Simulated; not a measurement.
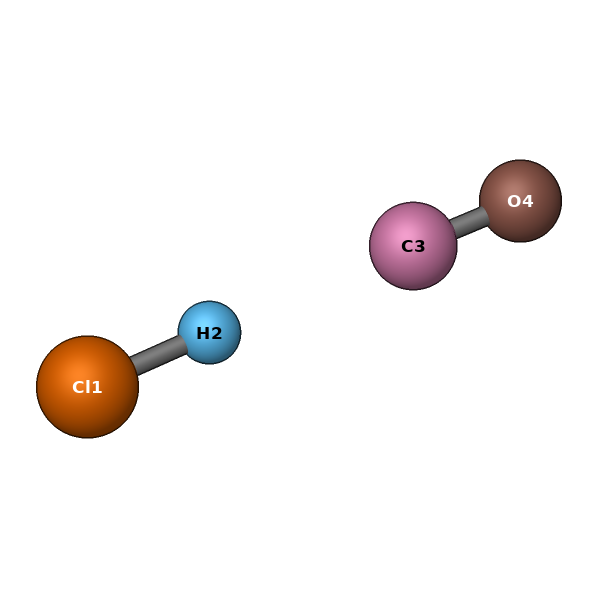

The questions are on Mulliken charges. The computed structure is the end point of a PBE-D4/def2-SVP optimisation. No frequency run is at hand to confirm it as a minimum. Method: RKS PBE-D4/def2-SVP.

List the Mulliken charges.

```tsv
atom	value (e)
Cl1	−0.20
H2	0.17
C3	−0.01
O4	0.04
```

Mulliken values depend strongly on the basis set and can even reverse the polarity of a bond.

The run behind this (4 atoms in its input) took 14 s on 2 threads of Intel Xeon Platinum 8259CL. The host was shared, and the program was a development build.
